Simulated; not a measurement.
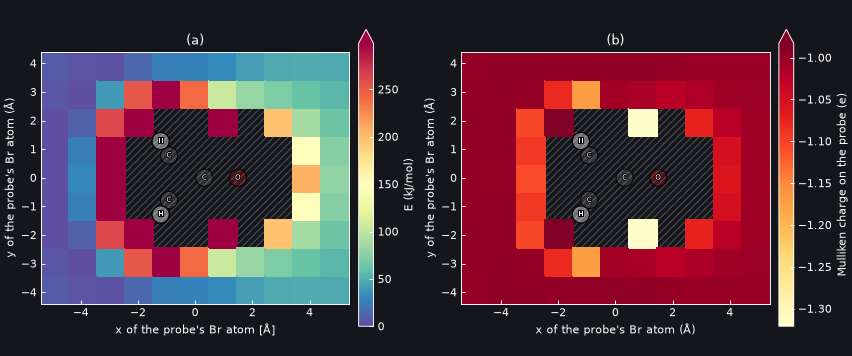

C₃H₄O (SMILES O=C1CC1) with the probe Br-. 
- The probe is moved over the molecule's main plane.
- Coordinates scanned: (1) x of the probe's Br atom; (2) y of the probe's Br atom.
- Nothing is relaxed (molecule and probe rigid).
- The grid has 11 × 9 points; 40 points were computed and 35 follow by symmetry. At 24 points there is no value (left out of the scan, as a rule where atoms come close).
- Points are written as (first, second).
- All energies are given in kJ/mol relative to the lowest grid point.
- Computed with RHF/def2-SVPD.

Panel (a) is the energy; panel (b) is the computed Mulliken charge on the probe, in e.

Drawn: one coloured cell a grid point, labelled circles for the molecule's atoms, projected on the plane, one colour for all values above the top of the scale, hatched blanks where no value was computed.

Q: How does the Mulliken charge on the probe vary over the map, and what is it at the lowest grid point?

A: Leaving out the highest fifth of the energies, it runs from −1.07 e at (2.94 Å, −1.96 Å) [nearest 1 O at 2.43 Å] to −0.99 e at (−3.92 Å, −2.94 Å) [nearest 2 H at 3.31 Å]. At the lowest grid point, (−3.92 Å, −2.94 Å) [nearest 2 H at 3.31 Å], it is −0.99 e.

Run time: the run behind this (9 atoms in its input) took 5.9 min of wall time on one thread of Arm Neoverse V1. Command: `dft run input.yaml --threads 1 --pin off --max-ram 2560MiB --backend cpu --events-out ev --progress --plain --runs-dir out`. The host was shared, so the time is rough. The program was a development build.
